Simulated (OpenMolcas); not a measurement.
Run report: SnH₂I, energy and gradient calculation (part 1 of 2)

SnH₂I, multiplicity 2, SMILES [SnH2][I], computed with MC-PDFT (tPBE)/def2-SVP (OpenMolcas 26.06).

The geometry comes from this level: GFN2-xTB.

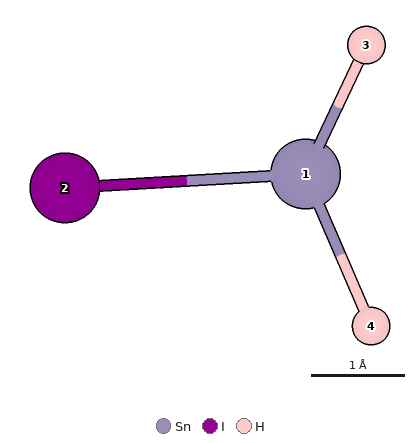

**Figure 1.** The structure as given in the input (ball-and-stick view, seen at a tilt; atoms are numbered from 1 in the order of the input). Sticks mark near contacts.

### Input
```
* H2ISn MC-PDFT
&GATEWAY
Coord
4
angstrom
Sn      -0.625450      -0.219580       0.317940
I        1.579860       0.955590       1.344330
H       -1.089000       1.007520      -1.087660
H        0.134590      -1.743530      -0.574610
Basis = def2-SVP
Group = NoSym
&SEWARD
&RASSCF
FileOrb = $CurrDir/step2.RasOrb
Spin = 2
Nactel = 5 0 0
Inactive = 22
Ras2 = 5
OrbListing = Nothing
OrbAppear = Compact
&MCPDFT
KSDFT = T:PBE
Grad
&ALASKA
```

Hardware: 1 thread of Intel Xeon (Sapphire Rapids), 64 GiB of memory available, shared host.

Launched with:
```bash
export MOLCAS_MEM=1860
pymolcas step3.inp > step3.log
```

### The program's output
```
--- Start Module: gateway ---

                                              &GATEWAY

                       available to each process: 1.9 GB of memory, 1 thread

++    Symmetry information:
      ---------------------

                    Character Table for C1

                             E
                    a        1  x, y, xy, Rz, z, xz, Ry, yz, Rx, I
--

++    Basis set information:
      ----------------------

      Basis set label: SN.DEF2-SVP....ECP.....

      Electronic valence basis set:
      ------------------
      Associated Effective Charge  22.000000 au
      Associated Actual Charge     50.000000 au
      Nuclear Model: Point charge

      Shell  nPrim  nBasis  Cartesian Spherical Contaminant
         s      10       4        X
         p       7       4        X
         d       6       2                 X

      Pseudo Potential specification:
      =======================================

      Number of Core Electrons:  28

      Potential  nTerms
           H       2
         s-H       4
         p-H       6
         d-H       6

      Effective Core Potential specification:
      =======================================

      Basis set label: I.DEF2-SVP....ECP.....

      Electronic valence basis set:
      ------------------
      Associated Effective Charge  25.000000 au
      Associated Actual Charge     53.000000 au
      Nuclear Model: Point charge

      Shell  nPrim  nBasis  Cartesian Spherical Contaminant
         s      10       4        X
         p       7       4        X
         d       6       2                 X

      Pseudo Potential specification:
      =======================================

      Number of Core Electrons:  28

      Potential  nTerms
           H       4
         s-H       7
         p-H       8
         d-H      10

      Effective Core Potential specification:
      =======================================

      Basis set label: H.DEF2-SVP.........

      Electronic valence basis set:
      ------------------
      Associated Effective Charge   1.000000 au
      Associated Actual Charge      1.000000 au
      Nuclear Model: Point charge

      Shell  nPrim  nBasis  Cartesian Spherical Contaminant
         s       4       2        X
         p       1       1        X
--

++    Molecular structure info:
      -------------------------

                    ************************************************
                    **** Cartesian Coordinates / bohr, angstrom ****
                    ************************************************

     Center  Label                x              y              z                     x              y              z
        1      SN1             -1.181929      -0.414946       0.600820             -0.625450      -0.219580       0.317940
        2      I2               2.985503       1.805803       2.540416              1.579860       0.955590       1.344330
        3      H3              -2.057912       1.903937      -2.055380             -1.089000       1.007520      -1.087660
        4      H4               0.254338      -3.294794      -1.085856              0.134590      -1.743530      -0.574610

                    ***************************************
                    *    InterNuclear Distances / bohr    *
                    ***************************************

               1 SN1           2 I2            3 H3            4 H4
    1 SN1      0.000000
    2 I2       5.105022        0.000000
    3 H3       3.633174        6.824001        0.000000
    4 H4       3.633354        6.828265        5.771766        0.000000

                    *******************************************
                    *    InterNuclear Distances / angstrom    *
                    *******************************************

               1 SN1           2 I2            3 H3            4 H4
    1 SN1      0.000000
    2 I2       2.701461        0.000000
    3 H3       1.922593        3.611106        0.000000
    4 H4       1.922688        3.613362        3.054287        0.000000
--

            Nuclear Potential Energy            127.34541928 au

--- Stop Module: gateway /rc=_RC_ALL_IS_WELL_ ---

--- Start Module: seward ---

                                              &SEWARD

                       available to each process: 1.9 GB of memory, 1 thread

               SEWARD will generate:
                  Multipole Moment integrals up to order  2
                  Kinetic Energy integrals
                  Nuclear Attraction integrals (point charge)
                  One-Electron Hamiltonian integrals modified with ECP contributions
                  Velocity integrals
                  Pseudo Potential integrals
                  Orbital angular momentum around (  0.9458   0.7154   1.5725 )
                  Velocity quadrupole around (  0.9458   0.7154   1.5725 )
                  Two-Electron Repulsion integrals

                   Integrals are discarded if absolute value <: 1.00E-14
                   Integral cutoff threshold is set to       <: 1.00E-16

            Nuclear Potential Energy            127.34541928 au

      Basis set specifications :
      Symmetry species         a
      Basis functions           62

--- Stop Module: seward /rc=_RC_ALL_IS_WELL_ ---
--- Module seward spent 1 second ---

--- Start Module: rasscf ---

                                              &RASSCF

                       available to each process: 1.9 GB of memory, 1 thread

      Header of the ONEINT file:
      --------------------------

      OrdInt status: non-squared

      Cartesian coordinates in angstrom:
      -----------------------------------------------------
      No.  Label        X            Y            Z
      -----------------------------------------------------
       1   SN1       -0.62545000  -0.21958000   0.31794000
       2   I2         1.57986000   0.95559000   1.34433000
       3   H3        -1.08900000   1.00752000  -1.08766000
       4   H4         0.13459000  -1.74353000  -0.57461000
      -----------------------------------------------------
      Nuclear repulsion energy =  127.34541928

++    Wave function specifications:
      -----------------------------

      Number of closed shell electrons          44
      Number of electrons in active shells       5
      Max number of holes in RAS1 space          0
      Max nr of electrons in RAS3 space          0
      Number of inactive orbitals               22
      Number of active orbitals                  5
      Number of secondary orbitals              35
      Spin quantum number                      0.5
      State symmetry                             1
--

++    Orbital specifications:
      -----------------------

      Symmetry species                           1
                                                 a
      Frozen orbitals                            0
      Inactive orbitals                         22
      Active orbitals                            5
      RAS1 orbitals                              0
      RAS2 orbitals                              5
      RAS3 orbitals                              0
      Secondary orbitals                        35
      Deleted orbitals                           0
      Number of basis functions                 62
--

++    CI expansion specifications:
      ----------------------------

      Number of CSFs                            75
      Number of determinants                   100
      Number of root(s) required                 1
      Root chosen for geometry opt.              1
      CI root used                               1

      highest root included in the CI            1
      max. size of the explicit Hamiltonian     75
--

++    Optimization specifications:
      ----------------------------

      RASSCF algorithm: Conventional
      Maximum number of macro iterations       200
      Maximum number of SX iterations          100
      Threshold for RASSCF energy            1.000E-08
      Threshold for max MO rotation          1.000E-01
      Threshold for max BLB element          1.000E-04
      Level shift parameter                  5.000E-01
      Make Quasi-Newton update
--

      The MO-coefficients are taken from the file:
      step2.RasOrb
      Title: RASSCF average (pseudo-natural) orbitals

      Total molecular charge    0.00

      ************************************************************************************************************************
      *                                            Wave function control section                                             *
      ************************************************************************************************************************

                                         RASSCF iterations: Energy and convergence statistics
                                         ----------------------------------------------------

          iter iter root      energy       change     param      element    value   shift minimum  type update hh:mm:ss
 Nr of preliminary CI iterations:   1
        1   1   35    1  -511.17535806    0.00E+00   1.48E-01*  23  47 1  2.20E-02*  0.31   0.00    SX    NO    0:00:00
        2   1   15    1  -511.18601746   -1.07E-02* -1.08E-01*  25  36 1  9.92E-03*  0.31   0.00    SX    NO    0:00:00
        3   1   20    1  -511.18983048   -3.81E-03* -7.55E-02   25  36 1  5.36E-03*  0.31   0.00    SX    NO    0:00:00
        4   1   10    1  -511.19141822   -1.59E-03* -5.11E-02   23  47 1  3.77E-03*  0.31   0.00    SX    NO    0:00:00
        5   1   10    1  -511.19208491   -6.67E-04* -6.36E-02   23  47 1  2.81E-03*  0.31   2.50    LS   YES    0:00:00
        6   1   10    1  -511.19250590   -4.21E-04* -2.45E-02   23  47 1  1.98E-03*  0.31   1.41    LS   YES    0:00:00
        7   1    9    1  -511.19254532   -3.94E-05*  5.54E-03   23  47 1  1.74E-03*  0.31   1.08    QN   YES    0:00:00
        8   1    9    1  -511.19256749   -2.22E-05*  7.28E-03   23  47 1  7.09E-04*  0.31   2.35    LS   YES    0:00:00
        9   1    8    1  -511.19257817   -1.07E-05*  1.65E-03   23  47 1 -6.44E-04*  0.31   1.01    QN   YES    0:00:00
       10   1    8    1  -511.19258123   -3.06E-06*  1.34E-03   23  47 1 -3.60E-04*  0.31   1.82    LS   YES    0:00:00
       11   1    7    1  -511.19258206   -8.27E-07*  1.21E-03    8  56 1 -1.61E-04*  0.31   1.05    QN   YES    0:00:00
       12   1    7    1  -511.19258252   -4.67E-07*  6.95E-04   24  35 1 -6.50E-05   0.31   1.58    LS   YES    0:00:00
       13   1    7    1  -511.19258260   -7.29E-08*  1.92E-04    8  56 1  8.12E-05   0.31   1.01    QN   YES    0:00:00
       14   1    6    1  -511.19258265   -5.49E-08*  1.58E-04   23  47 1  3.05E-05   0.31   1.82    LS   YES    0:00:00
       15   1    6    1  -511.19258266   -1.41E-08* -8.19E-05    6  57 1  3.95E-05   0.31   1.00    QN   YES    0:00:00
       16   1    5    1  -511.19258267   -6.49E-09  -9.15E-05   22  28 1  1.34E-05   0.31   1.83    QN   YES    0:00:00
      Convergence after 16 iterations
       17   1    5    1  -511.19258267   -2.60E-09  -9.15E-05    6  57 1 -6.56E-06   0.31   1.83    QN   YES    0:00:00

      ************************************************************************************************************************
                                                      Wave function printout:
                       occupation of active orbitals, and spin coupling of open shells (u,d: Spin up or down)
      ************************************************************************************************************************

      Note: transformation to natural orbitals
      has been made, which may change the order of the CSFs.

      printout of CI-coefficients larger than  0.05 for root  1
      energy=    -511.192583
      conf/sym  11111     Coeff  Weight
             1  22u00  -0.97592 0.95242
            13  ud20u  -0.06638 0.00441
            14  022u0  -0.07145 0.00510
            30  20u20  -0.05687 0.00323
            35  ududu  -0.05190 0.00269
            36  uduud  -0.09302 0.00865
            38  02u20  -0.08274 0.00685
            41  02u02  -0.07213 0.00520

      Natural orbitals and occupation numbers for root  1
      sym 1:   1.943762   1.969140   1.005148   0.046493   0.035457

      ************************************************************************************************************************
      *                                                    Final results                                                     *
      ************************************************************************************************************************

++    Final optimization conditions:
      ------------------------------
```

Time and hardware: the OpenMolcas run behind this (4 atoms in its input) took 9.6 s on one thread of Intel Xeon Platinum 8488C (Sapphire Rapids). The machine was shared, so the time is rough.
